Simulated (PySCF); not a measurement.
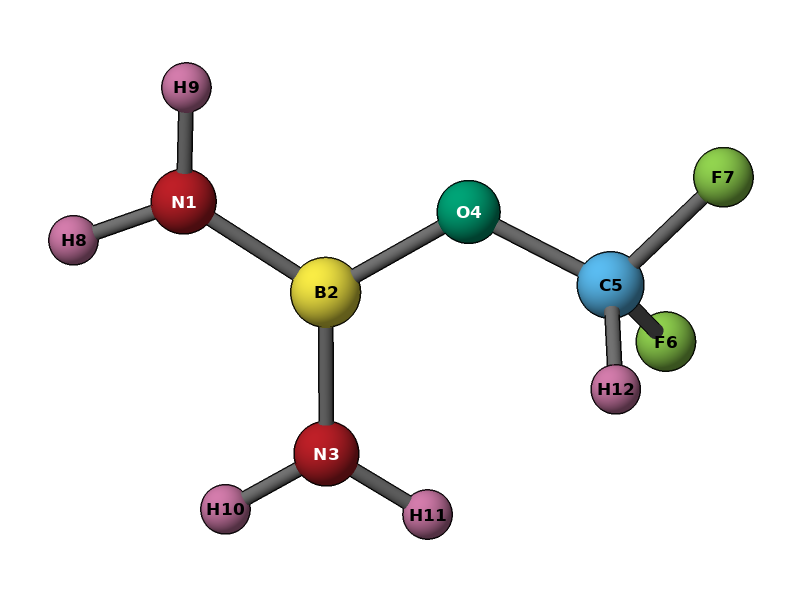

The questions are on isotropic NMR shieldings of the F atoms. The computed structure is the end point of a GFN2-xTB optimisation. No frequency run is at hand to confirm it as a minimum. Properties computed with GIAO PBE0/pcSseg-1 NMR shielding, non-relativistic, gas phase (PySCF 2.14.0).

List the isotropic NMR shieldings of the F atoms.

```json
{"atom": "F6", "σ (ppm)": "252.9"}
{"atom": "F7", "σ (ppm)": "266.9"}
```

The geometry is semi-empirical. Around B such bond lengths and angles can be off by a tenth of an ångström or more and by several degrees, and values that hang on the shape move with them.

Time and hardware: the PBE0/pcSseg-1 NMR shielding run behind this (12 atoms in its input) needed 28 s of wall time on one thread of Arm Neoverse N1, with a peak memory of 0.69 GiB. The host was shared with other jobs, which can slow a run.
